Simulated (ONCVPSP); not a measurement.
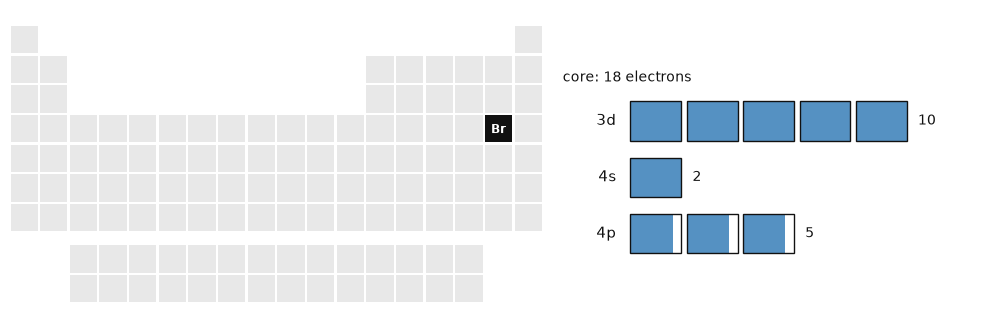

Left, the place of bromine in the periodic table; right, the valence shells of the reference configuration: a box for each of the 2l + 1 orbitals, shaded by the share of the shell that is filled, with the electron count at the right. The shells are those of the unaltered input.

# Br: pseudopotential generation

Bromine (Br, Z = 35), core [Ar], reference valence 3d10 4s2 4p5, valence charge 17. (This line and the method describe the unaltered input from which the odd one was made.) Computed at this level: ONCV potential, PBE, scalar-relativistic, made with ONCVPSP 4.0.1.

## What the run reported

- outcome: generated, with a ghost state
- ghost flags of the generator: 1 GHOST(-), 3 GHOST(+)
- largest excitation error printed: 12 meV
- hardware: 1 CPU thread, shared host
- wall time: 4.5 s

## What is odd here

The input is odd on purpose: z changed by +3 with the same occupations. The program ran to the end. The all-electron total energy moves by −570 Ha against the unaltered input (−2606.4127 Ha), so the atom computed isn't the one that the system line describes. The unaltered input has a GHOST(-) flag too. The potential has a bound ghost state, so it can't be used as it stands. Warnings of the program, in the generation or the tests: wellstate: negative energy specified for n= 4 l= 2.

## Input file
```
# ATOM AND REFERENCE CONFIGURATION
# atsym  z   nc   nv     iexc    psfile
  Br 38.00    5    3        4      upf
#
#   n    l    f
    1    0    2.00
    2    0    2.00
    2    1    6.00
    3    0    2.00
    3    1    6.00
    3    2   10.00
    4    0    2.00
    4    1    5.00
#
# PSEUDOPOTENTIAL AND OPTIMIZATION
# lmax
    2
#
#   l,   rc,      ep,       ncon, nbas, qcut
    0    1.15    0.00    3    7    5.90
    1    1.40    0.00    4    9    5.30
    2    0.80    0.00    4    9   22.40
#
# LOCAL POTENTIAL
# lloc, lpopt,  rc(5),   dvloc0
    4    1    0.70    6.00
#
# VANDERBILT-KLEINMAN-BYLANDER PROJECTORs
# l, nproj, debl
    0    3    3.40
    1    2    2.10
    2    2    1.50
#
# MODEL CORE CHARGE
# icmod, fcfact, rcfact
    1    0.65    0.00
#
# LOG DERIVATIVE ANALYSIS
# epsh1, epsh2, depsh
   -4.00    5.00    0.02
#
# OUTPUT GRID
# rlmax, drl
    6.00    0.01
#
# TEST CONFIGURATIONS
# ncnf
    4
# nvcnf
#   n    l    f
    3
    3    2   10.00
    4    0    2.00
    4    1    4.00
#
    3
    3    2   10.00
    4    0    2.00
    4    1    3.00
#
    3
    3    2   10.00
    4    0    2.00
    4    1    2.00
#
    3
    3    2   10.00
    4    0    1.00
    4    1    6.00
#
```

Run as:
```bash
oncvpsp.x < Br.dat > Br.out
```

## Log (extracts)
```
ONCVPSP  (Optimized Norm-Conservinng Vanderbilt PSeudopotential)
scalar-relativistic version 4.0.1

#   n    l    f        energy (Ha)
    1    0    2.00    -5.8682575E+02
    2    0    2.00    -8.0430517E+01
    2    1    6.00    -7.1592428E+01
    3    0    2.00    -1.3379010E+01
    3    1    6.00    -1.0525968E+01
    3    2   10.00    -5.8161015E+00
    4    0    2.00    -2.5368059E+00
    4    1    5.00    -1.8437339E+00

Reference configufation results
  iterations    21
  all-electron total energy (Ha)   -3.17728219D+03

Begin loop to  construct optimized pseudo wave functions
and semi-local pseudopoentials for all angular momenta

   Wellstate for l =  0  n =  7
     eigenvalue =   0.8632
     asymptotic potential =   1.3632
     half-point radius =  4.3190

   Wellstate for l =  0  n =  8
     eigenvalue =   4.2632
     asymptotic potential =   4.7632
     half-point radius =  3.1670

Calculating optimized projector #   1

 for l=   0

    Fraction of norm inside rc  0.369079
    Optimizing pswf for qcut=   5.90 a_B^-1,  ecut=  17.43 Ha
    Residual kinetic energy error=  1.54D-03 Ha

    Energy error per electron        Cutoff
         Ha          eV             Ha
         0.01000     0.27211       13.87
         0.00100     0.02721       18.92
         0.00010     0.00272       66.15
         0.00001     0.00027      102.10

Calculating optimized projector #   2

 for l=   0

    Fraction of norm inside rc  0.025981
    Optimizing pswf for qcut=   5.90 a_B^-1,  ecut=  17.43 Ha
    Residual kinetic energy error=  7.71D-04 Ha

    Energy error per electron        Cutoff
         Ha          eV             Ha
         0.01000     0.27211       11.68
         0.00100     0.02721       16.93
         0.00010     0.00272       90.99
         0.00001     0.00027      185.81

Calculating optimized projector #   3

 for l=   0

    Fraction of norm inside rc  0.019982
    Optimizing pswf for qcut=   5.90 a_B^-1,  ecut=  17.43 Ha
    Residual kinetic energy error=  3.54D-03 Ha

    Energy error per electron        Cutoff
         Ha          eV             Ha
         0.01000     0.27211       15.40
         0.00100     0.02721       20.07
         0.00010     0.00272      140.30
         0.00001     0.00027      259.14

   Wellstate for l =  1  n =  6
     eigenvalue =   0.2563
     asymptotic potential =   0.7563
     half-point radius =  3.8255

Calculating optimized projector #   1

 for l=   1

    Fraction of norm inside rc  0.468233
    Optimizing pswf for qcut=   5.29 a_B^-1,  ecut=  14.01 Ha
    Residual kinetic energy error=  3.71D-03 Ha

    Energy error per electron        Cutoff
         Ha          eV             Ha
         0.01000     0.27211        8.92
         0.00100     0.02721       34.49
         0.00010     0.00272      129.27
         0.00001     0.00027      148.75

Calculating optimized projector #   2

 for l=   1

    Fraction of norm inside rc  0.044202
    Optimizing pswf for qcut=   5.29 a_B^-1,  ecut=  14.01 Ha
    Residual kinetic energy error=  1.25D-03 Ha

    Energy error per electron        Cutoff
         Ha          eV             Ha
         0.01000     0.27211        5.62
         0.00100     0.02721       14.72
         0.00010     0.00272       51.78
         0.00001     0.00027      167.68

WARNING wellstate: negative energy specified for n= 4 l=  2
WARNING scattering state with energy  0.25000000
WARNING will be used for the first projector

   Wellstate for l =  2  n =  5
     eigenvalue =   0.2500
     asymptotic potential =   0.7500
     half-point radius =  2.2084

Calculating optimized projector #   1

 for l=   2

    Fraction of norm inside rc  0.898431
    Optimizing pswf for qcut=  22.38 a_B^-1,  ecut= 250.45 Ha
    Residual kinetic energy error=  2.10D-07 Ha

    Energy error per electron        Cutoff
         Ha          eV             Ha
         0.01000     0.27211      163.58
         0.00100     0.02721      189.22
         0.00010     0.00272      210.64
         0.00001     0.00027      226.24

Calculating optimized projector #   2

 for l=   2

    Fraction of norm inside rc  0.012811
    Optimizing pswf for qcut=  22.38 a_B^-1,  ecut= 250.45 Ha
    Residual kinetic energy error=  6.83D-08 Ha

    Energy error per electron        Cutoff
         Ha          eV             Ha
         0.01000     0.27211      122.93
         0.00100     0.02721      160.51
         0.00010     0.00272      189.82
         0.00001     0.00027      214.05

Construct Vanderbilt / Kleinmman-Bylander projectors

B matrix Hermiticity error, ll=   0
   1   2    2.3163E-04
   1   3   -4.8735E-04
   2   3    8.1096E-05

  Orthonormal projector coefficients -9.8034E+01  1.7264E+01  2.1821E+00

B matrix Hermiticity error, ll=   1
   1   2   -1.3979E-04

  Orthonormal projector coefficients  1.1443E+01  1.9096E+00

B matrix Hermiticity error, ll=   2
   1   2   -7.3512E-04

  Orthonormal projector coefficients -4.0994E+01 -1.1182E+01

Model core correction analysis
  based on d2Exc/dn_idn_j

d2excae - all-electron derivatives

   -4.832138D-02   -6.835822D-03   -4.933961D-03
   -6.996930D-03   -2.586206D-02   -1.935872D-02
   -5.116578D-03   -2.045462D-02   -1.565594D-02

d2excps - pseudofunction derivatives with no core correction

   -7.568486D-02   -6.839800D-03   -5.048119D-03
   -7.002979D-03   -2.779338D-02   -2.029123D-02
   -5.233218D-03   -2.140242D-02   -1.595100D-02

rms 2nd derivative error    9.155276E-03

Polynomial model core charge

d2excps - pseudofunction derivatives with core correction

   -5.214180D-02   -5.682762D-03   -4.107918D-03
   -5.843765D-03   -2.621276D-02   -1.934941D-02
   -4.290427D-03   -2.044520D-02   -1.540991D-02

rms 2nd derivative error    1.445435E-03

Pseudoatom total energy -226.388792

Diagnostic tests using Vanderbilt-Kleinman-Bylander pseudopotentials
  1 or more projectors used as specified by nproj input data

   l    rcore       rmatch      e in        delta e   norm test  slope test

   0   1.1564949   1.1916086  -2.5368059  -0.0000140   1.0000498   1.0005725
   0   1.1564949   1.1916086   0.8631941   0.0004799   1.0004465   1.0004465
   0   1.1564949   1.1916086   4.2631941   0.0000265   1.0006321   1.0006321

   1   1.4004871   1.4430089  -1.8437339  -0.0000083   1.0000800   1.0001220
   1   1.4004871   1.4430089   0.2562661   0.0000035   1.0003166   1.0003166

   2   0.8029100   0.8272881  -5.8161015  -0.0000768   1.0003834   1.0004473
   2   0.8029100   0.8272881   0.2500000   0.0002543   1.0006200   1.0006200

 Testing for bound ghosts
   n   l    E NL Schr. Eq   E Basis Diag.   E Cutoff

       0                      -34.351818    194.76  WARNING - GHOST(-)
   1   0       -2.536820       -2.533124    194.76

   2   1       -1.843742       -1.842100    200.86

   3   2       -5.816178       -5.815977    689.21

 Testing for highly-localized positive-energy ghosts
       l    <radius>/rc     E Basis Diag.   E Cutoff

       0        0.280411        7.751584    194.76  WARNING - GHOST(+)

       0        0.440322       82.703855    194.76  WARNING - GHOST(+)

       1        0.952672        6.131888    200.86  WARNING - GHOST(+)

Test configuration 0

   n   l     f        eae           eps        diff
   1   0  2.0000 -586.82574816
   2   0  2.0000  -80.43051743
   2   1  6.0000  -71.59242758
   3   0  2.0000  -13.37900999
   3   1  6.0000  -10.52596826
   3   2 10.0000   -5.81610154   -5.81617838   -7.68D-05
   4   0  2.0000   -2.53680593   -2.53681997   -1.40D-05
   4   1  5.0000   -1.84373388   -1.84374219   -8.31D-06

    Total energies and differences
      AE_ref= -3.17728219D+03  AE_tst= -3.17728219D+03  dif=  0.00D+00
      PS_ref= -2.26388792D+02  PS_tst= -2.26388792D+02  dif=  6.54D-13
      PSP excitation error= -6.54D-13

Test configuration 1

   n   l     f        eae           eps        diff
   1   0  2.0000 -587.49552887
   2   0  2.0000  -81.08585156
   2   1  6.0000  -72.24963279
   3   0  2.0000  -14.02032494
   3   1  6.0000  -11.16693145
   3   2 10.0000   -6.45609723   -6.44737650    8.72D-03
   4   0  2.0000   -3.09189077   -3.09143733    4.53D-04
   4   1  4.0000   -2.37473493   -2.37448528    2.50D-04

    Total energies and differences
      AE_ref= -3.17728219D+03  AE_tst= -3.17517567D+03  dif=  2.11D+00
      PS_ref= -2.26388792D+02  PS_tst= -2.24281945D+02  dif=  2.11D+00
      PSP excitation error= -3.22D-04

Test configuration 2

   n   l     f        eae           eps        diff
   1   0  2.0000 -588.21481820
   2   0  2.0000  -81.78664652
   2   1  6.0000  -72.95281226
   3   0  2.0000  -14.70310848
   3   1  6.0000  -11.84925362
   3   2 10.0000   -7.13721982   -7.11775533    1.95D-02
   4   0  2.0000   -3.67256772   -3.67146282    1.10D-03
   4   1  3.0000   -2.93136147   -2.93074083    6.21D-04

    Total energies and differences
      AE_ref= -3.17728219D+03  AE_tst= -3.17252515D+03  dif=  4.76D+00
      PS_ref= -2.26388792D+02  PS_tst= -2.21631322D+02  dif=  4.76D+00
      PSP excitation error= -4.26D-04

Test configuration 3

   n   l     f        eae           eps        diff
   1   0  2.0000 -588.98123877
   2   0  2.0000  -82.53027759
   2   1  6.0000  -73.69937221
   3   0  2.0000  -15.42447144
   3   1  6.0000  -12.57003487
   3   2 10.0000   -7.85657198   -7.82457213    3.20D-02
   4   0  2.0000   -4.27553382   -4.27363758    1.90D-03
   4   1  2.0000   -3.51039267   -3.50935052    1.04D-03

    Total energies and differences
      AE_ref= -3.17728219D+03  AE_tst= -3.16930664D+03  dif=  7.98D+00
      PS_ref= -2.26388792D+02  PS_tst= -2.18413012D+02  dif=  7.98D+00
      PSP excitation error= -2.27D-04

Test configuration 4

   n   l     f        eae           eps        diff
   1   0  2.0000 -586.87876623
   2   0  2.0000  -80.48369164
   2   1  6.0000  -71.64489869
   3   0  2.0000  -13.43268119
   3   1  6.0000  -10.57930209
   3   2 10.0000   -5.86889480   -5.86554374    3.35D-03
   4   0  1.0000   -2.56426377   -2.56385245    4.11D-04
   4   1  6.0000   -1.86748644   -1.86729826    1.88D-04

    Total energies and differences
      AE_ref= -3.17728219D+03  AE_tst= -3.17658728D+03  dif=  6.95D-01
      PS_ref= -2.26388792D+02  PS_tst= -2.25693965D+02  dif=  6.95D-01
      PSP excitation error=  8.75D-05
```
